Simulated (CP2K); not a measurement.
# One shape, several levels: triplet C2H7BO

Aim: a comparison of 3 runs (AM1, PM3, PM6) of triplet C2H7BO. 

The calculation is run with CP2K 2026.2.

3 further runs of the same task are left out: 1 that didn't finish, 2 set aside as unsound or not needed.

## Step 1: The molecule

C2H7BO has 11 atoms, charge 0, and is taken as a triplet. SMILES of the parent species: `CCBO`. The coordinates come from a PBE0-D4/def2-TZVP relaxation. This is one conformer, not always the lowest. That shape belongs to the parent species and isn't relaxed for this state.

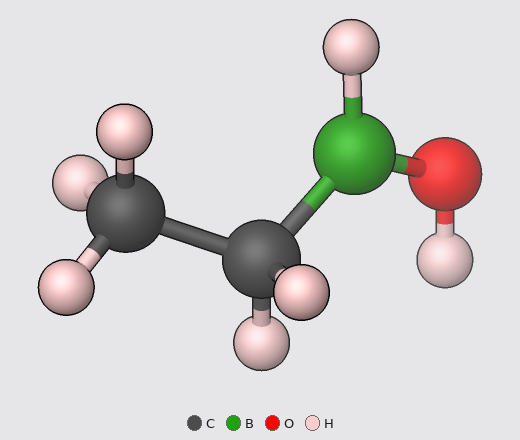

The structure, seen from a chosen angle (carbon dark grey, boron green, oxygen red, hydrogen pink).

## Step 2: A single-point energy at AM1 (run 1)

molecule.pdb

```
HETATM    1 C    MOL A   1      -0.556   1.314   0.194  1.00  0.00           C
HETATM    2 C    MOL A   1      -0.148  -0.126   0.499  1.00  0.00           C
HETATM    3 B    MOL A   1       0.844  -0.750  -0.545  1.00  0.00           B
HETATM    4 O    MOL A   1       0.775  -2.035  -0.968  1.00  0.00           O
HETATM    5 H    MOL A   1      -1.124   1.379  -0.738  1.00  0.00           H
HETATM    6 H    MOL A   1      -1.178   1.737   0.986  1.00  0.00           H
HETATM    7 H    MOL A   1       0.322   1.954   0.082  1.00  0.00           H
HETATM    8 H    MOL A   1      -1.037  -0.755   0.640  1.00  0.00           H
HETATM    9 H    MOL A   1       0.380  -0.148   1.464  1.00  0.00           H
HETATM   10 H    MOL A   1       1.748  -0.108  -1.010  1.00  0.00           H
HETATM   11 H    MOL A   1       0.038  -2.520  -0.584  1.00  0.00           H
END
```

qs.inp

```
&GLOBAL
  PROJECT_NAME qs
  RUN_TYPE ENERGY
  PRINT_LEVEL MEDIUM
&END GLOBAL

&FORCE_EVAL
  METHOD Quickstep
  &DFT
    CHARGE 0
    MULTIPLICITY 3
    SPIN_POLARIZED T
    &QS
      METHOD AM1
      EPS_DEFAULT 1.0E-10
      &SE
        &COULOMB
          CUTOFF [angstrom] 50
          RC_RANGE [angstrom] 0
        &END COULOMB
        &EXCHANGE
          CUTOFF [angstrom] 50
          RC_RANGE [angstrom] 0
        &END EXCHANGE
      &END SE
    &END QS
    &POISSON
      PERIODIC NONE
      POISSON_SOLVER ANALYTIC
    &END POISSON
    &SCF
      SCF_GUESS ATOMIC
      EPS_SCF 1.0E-07
      MAX_SCF 150
      ADDED_MOS 8
      &DIAGONALIZATION
        ALGORITHM STANDARD
      &END DIAGONALIZATION
      &MIXING
        METHOD DIRECT_P_MIXING
        ALPHA 0.4
      &END MIXING
    &END SCF
    &PRINT
      &MOMENTS
        PERIODIC F
        REFERENCE COM
        MAX_MOMENT 1
      &END MOMENTS
      &MO ON
        ENERGIES T
        OCCUPATION_NUMBERS T
        NDIGITS 6
        &EACH
          QS_SCF 0
        &END EACH
        ADD_LAST NUMERIC
      &END MO
      &HIRSHFELD OFF
      &END HIRSHFELD
    &END PRINT
  &END DFT
  &SUBSYS
    &CELL
      ABC [angstrom] 12.9 14.5 12.5
      PERIODIC NONE
    &END CELL
    &TOPOLOGY
      COORD_FILE_NAME molecule.pdb
      COORD_FILE_FORMAT PDB
      CONN_FILE_FORMAT OFF
      &CENTER_COORDINATES
      &END CENTER_COORDINATES
    &END TOPOLOGY
  &END SUBSYS
&END FORCE_EVAL
```

Launch:

```bash
$ OMP_NUM_THREADS=1 cp2k.psmp qs.inp > qs.out
```

Log:

```text
CP2K| version string:                                       CP2K version 2026.2
[...]
 GLOBAL| Method name                                                        CP2K
[...]
 GLOBAL| Run type                                                         ENERGY
[...]
                             - Atoms:                                         11
[...]
                             - Spherical basis functions:                     23
[...]
 Number of electrons:                                                         13
[...]
     1 P_Mix/Diag. 0.40E+00    0.0     0.56200165       -20.2513437784 -2.03E+01
[...]
    53 DIIS/Diag.  0.88E-07    0.0     0.00000010       -27.1580317290 -1.14E-13
  *** SCF run converged in    53 steps ***
  Core-core repulsion energy [eV]:                           1476.18398303121558
  Core Hamiltonian energy [eV]:                             -1166.54326576744006
  Two-electron integral energy [eV]:                        -2097.29668685846218
  Electronic energy [eV]:                                   -2215.19160919667092
  Total energy [eV]:                                         -739.00762616545546
  Atomic reference energy [eV]:                               740.32706999200661
  Heat of formation [kcal/mol]:                                30.42709988442194
[...]
 SE_DIPOLE| Moment [Debye]          1.85575054      -0.22875535      -1.48960867
 SE_DIPOLE| Derivative [a.u.]       0.00000000       0.00000000       0.00000000
 ENERGY| Total FORCE_EVAL ( QS ) energy [hartree]            -27.158031728966968
[...]
```

Wall time 1.8 s (1 thread of Intel Xeon at 2.50GHz (Skylake/Cascade Lake), shared host); peak memory 0.19 GiB.

## Step 3: A single-point energy at PM3 (run 2)

molecule.xyz

```xyz
11

C     -0.556200     1.314000     0.194100
C     -0.148100    -0.126400     0.498700
B      0.844200    -0.749700    -0.545000
O      0.775200    -2.034600    -0.968200
H     -1.123600     1.378600    -0.737900
H     -1.178100     1.737200     0.986300
H      0.322300     1.954000     0.082400
H     -1.037300    -0.754700     0.640300
H      0.380300    -0.147700     1.464300
H      1.748300    -0.108300    -1.010000
H      0.038500    -2.519500    -0.584400
```

molecule.inp

```
&GLOBAL
  PROJECT molecule
  RUN_TYPE ENERGY
  PRINT_LEVEL MEDIUM
&END
&FORCE_EVAL
  METHOD QUICKSTEP
  &DFT
    CHARGE 0
    MULTIPLICITY 3
    UKS T
    &QS
      METHOD PM3
      EPS_DEFAULT 1.0E-10
      &SE
        &COULOMB
          CUTOFF [angstrom] 50
          RC_RANGE [angstrom] 0
        &END
        &EXCHANGE
          CUTOFF [angstrom] 50
          RC_RANGE [angstrom] 0
        &END
      &END
    &END
    &POISSON
      PERIODIC NONE
      POISSON_SOLVER ANALYTIC
    &END
    &SCF
      SCF_GUESS ATOMIC
      EPS_SCF 1.0E-06
      MAX_SCF 100
      ADDED_MOS 4
      &DIAGONALIZATION
        ALGORITHM STANDARD
      &END
      &MIXING
        METHOD DIRECT_P_MIXING
        ALPHA 0.4
      &END
    &END
    &PRINT
      &MOMENTS
        PERIODIC F
        REFERENCE COM
        MAX_MOMENT 1
      &END
      &MO ON
        ENERGIES T
        OCCUPATION_NUMBERS T
        NDIGITS 6
        &EACH
          QS_SCF 0
        &END
        ADD_LAST NUMERIC
      &END
      &HIRSHFELD OFF
      &END
    &END
  &END
  &SUBSYS
    &CELL
      ABC [angstrom] 12.9 14.5 12.5
      PERIODIC NONE
    &END
    &TOPOLOGY
      COORD_FILE_NAME molecule.xyz
      COORD_FILE_FORMAT XYZ
      &CENTER_COORDINATES
      &END
    &END
  &END
&END
```

Launch:

```bash
$ OMP_NUM_THREADS=1 cp2k.psmp -i molecule.inp -o molecule.out
```

Log:

```text
CP2K| version string:                                       CP2K version 2026.2
[...]
 GLOBAL| Method name                                                        CP2K
[...]
 GLOBAL| Run type                                                         ENERGY
[...]
                             - Atoms:                                         11
[...]
                             - Spherical basis functions:                     23
[...]
 Number of electrons:                                                         13
[...]
     1 P_Mix/Diag. 0.40E+00    0.0     0.38466603       -19.1126936714 -1.91E+01
[...]
    39 DIIS/Diag.  0.14E-06    0.0     0.00000045       -25.5028084018 -2.12E-12
  *** SCF run converged in    39 steps ***
  Core-core repulsion energy [eV]:                           1459.13882153689292
  Core Hamiltonian energy [eV]:                             -1068.30795327093165
  Two-electron integral energy [eV]:                        -2169.59515421639344
  Electronic energy [eV]:                                   -2153.10553037912860
  Total energy [eV]:                                         -693.96670884223545
  Atomic reference energy [eV]:                               694.52882849200648
  Heat of formation [kcal/mol]:                                12.96278809783538
[...]
 SE_DIPOLE| Moment [Debye]          1.22798224       0.33588375      -0.83723935
 SE_DIPOLE| Derivative [a.u.]       0.00000000       0.00000000       0.00000000
 ENERGY| Total FORCE_EVAL ( QS ) energy [hartree]            -25.502808401823764
[...]
```

It took 1.6 s on 1 thread of Intel Xeon at 2.50GHz (Skylake/Cascade Lake), shared host; peak memory 0.18 GiB.

## Step 4: A single-point energy at PM6 (run 3)

molecule.xyz is that of step 3.

gas.inp

```
&GLOBAL
  PROJECT gas
  RUN_TYPE ENERGY
  PRINT_LEVEL MEDIUM
&END
&FORCE_EVAL
  METHOD Quickstep
  &DFT
    MULTIPLICITY 3
    UKS T
    ! Quickstep
    &QS
      METHOD PM6
      EPS_DEFAULT 1.0E-10
      &SE
        &COULOMB
          CUTOFF [angstrom] 50
          RC_RANGE [angstrom] 0
        &END
        &EXCHANGE
          CUTOFF [angstrom] 50
          RC_RANGE [angstrom] 0
        &END
      &END
    &END
    &POISSON
      PERIODIC NONE
      POISSON_SOLVER ANALYTIC
    &END
    &SCF
      SCF_GUESS ATOMIC
      EPS_SCF 1.0E-06
      MAX_SCF 40
      &OT
        MINIMIZER CG
        PRECONDITIONER FULL_SINGLE_INVERSE
        LINESEARCH 3PNT
      &END
      &OUTER_SCF
        EPS_SCF 1.0E-06
        MAX_SCF 10
      &END
    &END
    &PRINT
      &MOMENTS
        PERIODIC F
        REFERENCE COM
        MAX_MOMENT 1
      &END
      &MO_CUBES
        NLUMO 3
        NHOMO -1
        WRITE_CUBE F
      &END
      &HIRSHFELD OFF
      &END
    &END
  &END
  &SUBSYS
    &CELL
      ABC 12.9 14.5 12.5
      PERIODIC NONE
    &END
    &TOPOLOGY
      COORD_FILE_NAME molecule.xyz
      COORD_FILE_FORMAT XYZ
      &CENTER_COORDINATES
      &END
    &END
  &END
&END
```

Launch:

```bash
$ OMP_NUM_THREADS=1 cp2k.psmp -i gas.inp > gas.out 2>&1
```

Log:

```text
CP2K| version string:                                       CP2K version 2026.2
[...]
 GLOBAL| Method name                                                        CP2K
[...]
 GLOBAL| Run type                                                         ENERGY
[...]
                             - Atoms:                                         11
[...]
                             - Spherical basis functions:                     23
[...]
 Number of electrons:                                                         13
[...]
     1 OT CG       0.64E-01    0.0     0.16259261       -20.4013769916 -2.04E+01
[...]
    38 OT CG       0.51E+00    0.0     0.00000086       -25.1239848122 -2.47E-10
  *** SCF run converged in    38 steps ***
  Core-core repulsion energy [eV]:                           1463.72853299101712
  Core Hamiltonian energy [eV]:                             -1104.02038527629338
  Two-electron integral energy [eV]:                        -2086.73308489185138
  Electronic energy [eV]:                                   -2147.38692772221930
  Total energy [eV]:                                         -683.65839473120172
  Atomic reference energy [eV]:                               684.89947599200650
  Heat of formation [kcal/mol]:                                28.62001604562135
[...]
 SE_DIPOLE| Moment [Debye]          2.43449487      -1.26949613      -1.96784774
 SE_DIPOLE| Derivative [a.u.]       0.00000000       0.00000000       0.00000000
 *** WARNING in qs_scf_post_se.F:140 :: Printing of MO cube files not ***
 *** implemented for Semi-Empirical method.                           ***
 ENERGY| Total FORCE_EVAL ( QS ) energy [hartree]            -25.123984812205038
[...]
```

Wall time 5.4 s (1 thread of Intel Xeon at 2.50GHz (Skylake/Cascade Lake), shared host); peak memory 0.19 GiB.

## Step 5: Overview of the runs

| run | level | SCF convergence threshold | iteration cap | energy (Eh) | dipole moment (D) | HOMO energy (eV) | LUMO energy (eV) | wall time |
| --- | --- | --- | --- | --- | --- | --- | --- | --- |
| 1 | AM1 | 1e-07 | 150 | -27.158032 | 2.39 | -5.84 | -2.65 | 1.8 s |
| 2 | PM3 | 1e-06 | 100 | -25.502808 | 1.52 | -7.17 | -3.73 | 1.6 s |
| 3 | PM6 | 1e-06 | 40 | -25.123985 | 3.38 | – | – | 5.4 s |

## Step 6: Results

```
                quantity          value
     run 3: total energy   -25.12398 Eh
    run 3: dipole moment         3.38 D
run 3: heat of formation  28.6 kcal/mol
```

In words: The dipole moment (its size) runs from 1.52 D (PM3) to 3.38 D (PM6). Force-field and semi-empirical energies have zeros of their own, so their totals don't compare. All runs together took 8.8 s, the longest 5.4 s.
